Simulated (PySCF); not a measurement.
## Excited-state calculation of C₅H₄F₂Se

- system: C₅H₄F₂Se
- method: TDDFT PBE0/def2-SVPD, vertical, gas phase, core orbitals frozen in the response (PySCF 2.14.0)

The geometry comes from this level: GFN2-xTB.

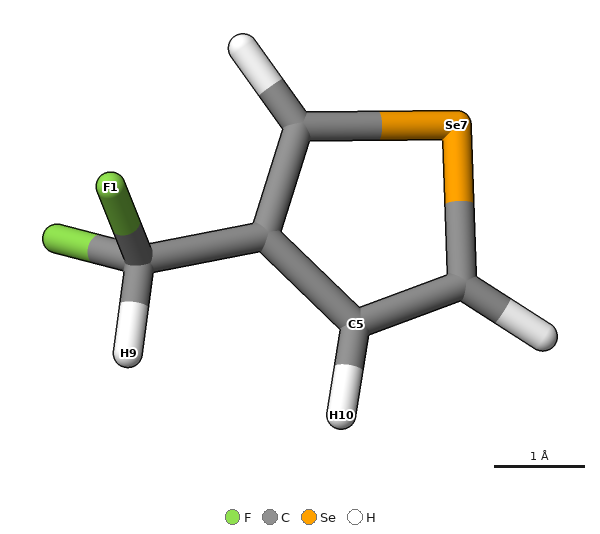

Figure 1. The structure as given in the input (stick view, seen at a tilt; atoms are numbered from 1 in the order of the input). Bond lengths as drawn: C–C 1.36 to 1.50 Å, C–F 1.36 Å, C–H 1.07 to 1.10 Å and C–Se 1.84 to 1.85 Å.

Input:
```
{"job": {"kind": "uv", "xc": "PBE0", "basis": "def2-SVPD", "nstates": 6, "ntriplets": 2}, "charge": 0, "multiplicity": 1}
F     -2.313498     0.502829     0.983289
C     -1.687640    -0.130371    -0.044969
F     -2.246539     0.374859    -1.177442
C     -0.210164     0.105333    -0.013777
C      0.739545    -0.945257     0.073424
C      2.029859    -0.526684     0.088399
Se     2.172251     1.316734    -0.010911
C      0.332078     1.355742    -0.068556
H     -1.953022    -1.197233     0.010299
H      0.454354    -1.982242     0.122250
H      2.901866    -1.151519     0.149479
H     -0.217894     2.277123    -0.137513
```

The first line tells a small driver script what to run in PySCF; the rest is the geometry in Å.

Run as:
```bash
OMP_NUM_THREADS=1 python <driver script> task.json out
```

Output:
```
coarse grid: 53720 points
cycle   1  E = -2792.8132176864  dE =  4.713e-01  |g| = 6.730e-01  |ddm| = 7.035e+00
cycle   2  E = -2792.7369002988  dE =  7.632e-02  |g| = 9.510e-01  |ddm| = 2.142e+00
cycle   3  E = -2792.8968662204  dE = -1.600e-01  |g| = 4.508e-02  |ddm| = 1.316e+00
cycle   4  E = -2792.8972224034  dE = -3.562e-04  |g| = 1.993e-02  |ddm| = 1.048e-01
cycle   5  E = -2792.8973128802  dE = -9.048e-05  |g| = 8.524e-03  |ddm| = 5.998e-02
cycle   6  E = -2792.8973279755  dE = -1.510e-05  |g| = 3.274e-03  |ddm| = 2.253e-02
cycle   7  E = -2792.8973307248  dE = -2.749e-06  |g| = 6.136e-04  |ddm| = 7.502e-03
final grid: 113816 points
cycle   8  E = -2792.8973524818  dE =  1.515e-07  |g| = 1.022e-03  |ddm| = 1.084e-02
cycle   9  E = -2792.8973516321  dE =  8.497e-07  |g| = 2.003e-03  |ddm| = 5.845e-03
cycle  10  E = -2792.8973527572  dE = -1.125e-06  |g| = 1.366e-04  |ddm| = 3.956e-03
cycle  11  E = -2792.8973527606  dE = -3.425e-09  |g| = 2.036e-05  |ddm| = 2.505e-04
cycle  12  E = -2792.8973527607  dE = -1.000e-10  |g| = 5.898e-06  |ddm| = 4.146e-05
```

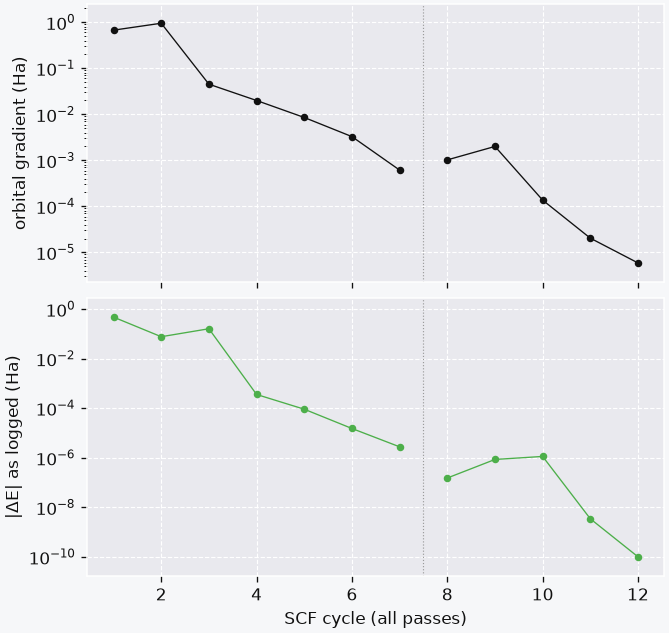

Figure 2. Convergence of the self-consistent field: orbital gradient and size of the energy change against the SCF cycle. The dotted line marks the change from a coarse to the final integration grid. The first 7 cycles use a coarse grid, the final grid takes over at cycle 8, and the field converges after 12 cycles in all.

```
converged SCF energy = -2792.8973527607

Static polarisability (au): isotropic 81.917, principal 57.850 83.510 104.391

Singlet excitations
state   eV       nm        f      main configurations
  1   5.4343    228.2   0.11403   H-1->L 0.83
  2   5.4621    227.0   0.06275   H->L 0.88
  3   5.5775    222.3   0.00199   H->L+1 0.78, H-1->L+1 0.20
  4   5.5974    221.5   0.00048   H-1->L+1 0.77, H->L+1 0.20
  5   6.8250    181.7   0.00300   H->L+2 0.88, H->L+4 0.10
  6   6.9046    179.6   0.02271   H-1->L+2 0.78, H-2->L 0.10

Triplet excitations (Tamm-Dancoff, eV): 3.5104 4.2009
```

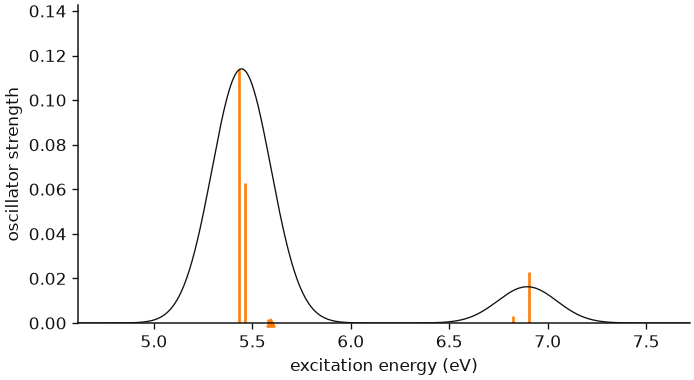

Figure 3. Computed excitations as sticks (degenerate states added up, dark ones marked on the axis), with a Gaussian envelope of 0.35 eV full width at half maximum, scaled to the tallest. Of the 6 states the lowest lies at 5.43 eV (f = 0.114); the strongest line is at 5.43 eV, or 228 nm (f = 0.114).

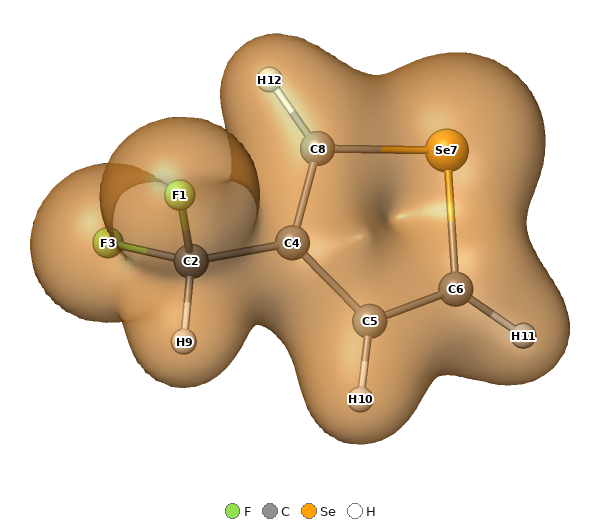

Figure 4. Isosurface of the total electron density at 0.2 e/Å³ (orange), seen at a tilt. At this value the surface is in one piece. On the grid the lowest density along these lines, outside the cores, is 2.2 e/Å³ (C–C, 1.36 Å), 1.7 e/Å³ (C–F, 1.36 Å), 1.2 e/Å³ (C–Se, 1.84 Å) and 1.9 e/Å³ (C–H, 1.07 Å).

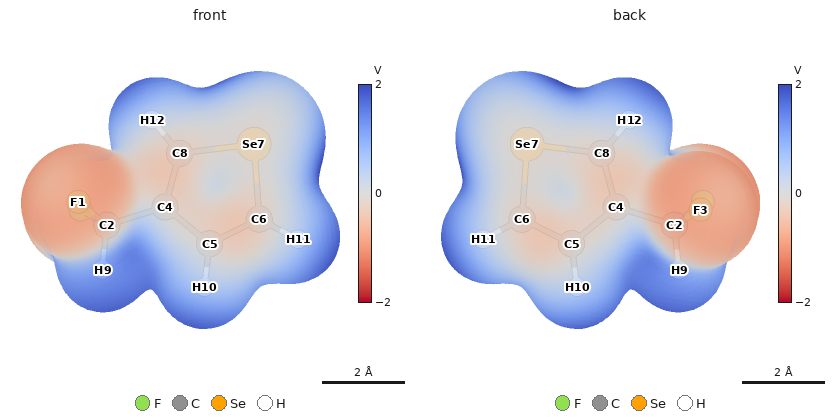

Figure 5. The molecular electrostatic potential painted on the density surface at 0.004 e/bohr³, seen face on and from behind; the colour scale runs from red (negative) to blue (positive). A positive charge is drawn to the negative regions and a negative charge to the positive ones.

Summary:

```json
{"quantity": "outcome", "value": "converged"}
{"quantity": "total energy", "value": "−2792.897353 hartree"}
{"quantity": "HOMO", "value": "−7.30 eV"}
{"quantity": "LUMO", "value": "−1.20 eV"}
{"quantity": "dipole moment", "value": "2.44 D"}
{"quantity": "mean polarisability", "value": "81.92 a.u."}
{"quantity": "lowest singlet excitation", "value": "5.43 eV"}
{"quantity": "hardware", "value": "1 CPU thread, shared host"}
{"quantity": "wall time", "value": "40 s"}
{"quantity": "peak memory", "value": "0.87 GiB"}
```

Notes:

Spin–orbit coupling is left out, which matters for the heavy atoms.

Hardware: one thread of Arm Neoverse V1. The machine was shared with other jobs.
